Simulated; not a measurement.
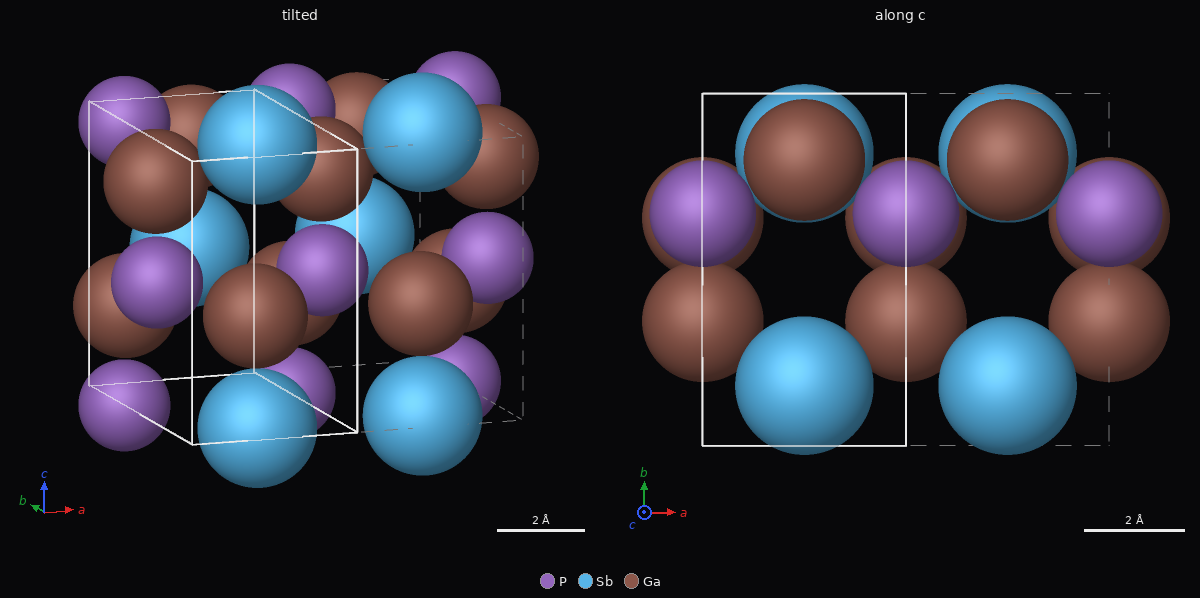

The structure above is drawn in space-filling style and viewed slightly off an axis and along the c axis. A block of 2×1×1 cells is shown, with one conventional unit cell in solid outline.

Ga2SbP, space group Pmc2_1 (No. 26), a = 4.08 Å, b = 7.07 Å, c = 6.73 Å, α = 90.00°, β = 90.00°, γ = 90.00°.

Electronic-structure method: difference of finished runs, DFT, r2SCAN, plane waves, PAW. Parameters: E_cut = 500 eV.

What is the band gap, if any?

A semiconductor at this level, with a gap of 0.52 eV.

Its origin is a structure type filled with these elements by a generator (whether the compound takes this form wasn't checked). Earlier steps of the study, as a rule a relaxation of our own, may have changed the cell and positions, so they can lie some per cent off the listed ones. An electronic-structure calculation with the program was run on it.
